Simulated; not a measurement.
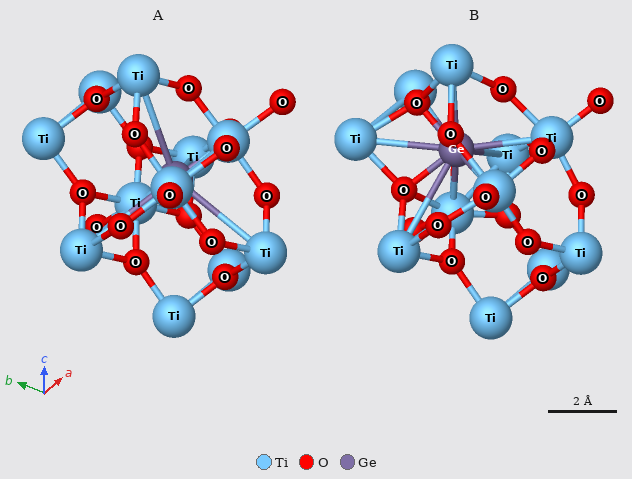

Two geometries of a defect cell of composition Ti₂₄O₄₇Ge (cell charge −1), drawn at one scale. One is the start of a relaxation, the other its converged end. The picture is a ball-and-stick view of the atoms within 4.2 Å of the atom that moves most (axes of the cell of the calculation, reduced to other axes (origin shifted)), seen from a free direction. Lengths and directions refer to the drawn axes.

All numbers below come from DFT, PBEsol, PAW, plane waves. (plane-wave cutoff 420 eV; k-point mesh 1 × 1 × 1; mesh shifted by (0.25, 0.25, 0.25); collinear spin; atoms relaxed in a fixed cell; force threshold 0.03 eV/Å; at most 80 steps)

### Which geometry has the lower energy?

Structure B is the relaxed one. Over 21 geometry steps the energy falls by 9.417 eV per cell of the calculation. Largest force component: 7.7 eV/Å at the start, 0.025 eV/Å at the end. The atom that moves furthest is the Ge atom (1.36 Å along [−1 3 2]). By element the largest moves are Ge 1.36 Å, Ti 0.37 Å, O 0.18 Å. The cell doesn't change. Near-neighbour distances that change, for instance: Ge–O 3.326 → 1.838 Å, Ge–Ti 3.522 → 4.831 Å, Ge–Ti 4.076 → 3.009 Å, Ge–Ti 1.929 → 2.845 Å. New bonds form, among them: Ge–O (3.33 → 1.84 Å). Bond angles that change, for instance: Ti–Ge–Ti 112.4° → 161.5°, Ti–Ge–Ti 131.1° → 95.8°, Ti–Ge–Ti 98.7° → 71.5°. The program noted that the starting moments weren't kept.

Limits of the set-up: the cell is charged, on a uniform background, and energies carry no finite-size correction.

The PBEsol relaxation behind this (72 atoms in its input) took 29 s on one NVIDIA GB200 GPU, with 8 threads of Arm Neoverse V2. Command: `dft run in.yaml --threads 8 --pin off --max-ram 118750MiB --runs-dir r --events-out ev --progress --plain --backend cuda --devices 0, --max-vram 170GiB`. The host was shared with other jobs. The program was a development build.
